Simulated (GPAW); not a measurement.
# Eigenchannels: Ga chain with one Al atom in line

The transmission of a Ga chain with one Al atom in line is taken apart here into eigenchannels, independent ways through the junction (PBE in GPAW, DZP basis). They are numbered by size at each energy, so that one number can stand for different waves at different energies. The atoms stand where they were built, without relaxation. Both spins are treated alike.

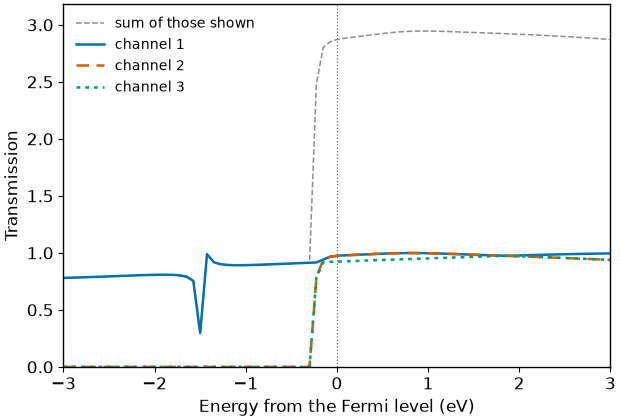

At the Fermi level channel 1, channel 2 and channel 3 pass 0.97, 0.97 and 0.92 of an electron wave for each spin. In this window channel 2 passes more than a tenth only from −0.23 eV on. The leads are straight, evenly spaced chains, which a free chain of such atoms needn't be.

Unless a measurement is named, the values are calculated.

Run time: 61 s on 1 thread of Arm Neoverse N1, shared host (GPAW, transmission, PBE, LCAO, AlGa10, 11 atoms, k-mesh 1×1×3, basis dzp, transverse mesh 1×1).
